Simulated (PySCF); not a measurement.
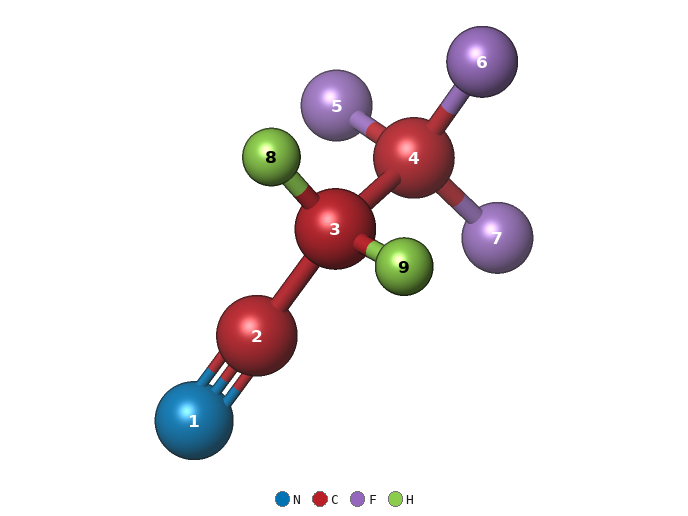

Atoms carry their numbers in the input. Computed geometry: PBE0-D3(BJ)/def2-SVP optimisation. No frequency run is at hand to confirm it as a minimum.

Question: How are the neighbours of atom 2 arranged?

Answer: C2 has 2 neighbours (N1 at 1.16, C3 at 1.45 Å); the arrangement is linear.

Question: Describe the coordination of atom 3.

Answer: C3 has 4 neighbours (C2 at 1.45, C4 at 1.52, H8 at 1.10, H9 at 1.10 Å); the arrangement is tetrahedral.

Question: How are the neighbours of atom 4 arranged?

Answer: C4 has 4 neighbours (C3 at 1.52, F5 at 1.33, F6 at 1.33, F7 at 1.33 Å); the arrangement is tetrahedral.

Question: What is the dihedral angle C2–C3–C4–F6?

Answer: 180° in size, that is anti.

Run time: the PBE0-D3(BJ)/def2-SVP geometry optimisation behind this (9 atoms in its input) took 22 s on one thread of Intel Xeon 6975P-C, with a peak memory of 0.45 GiB. The host was shared with other jobs.
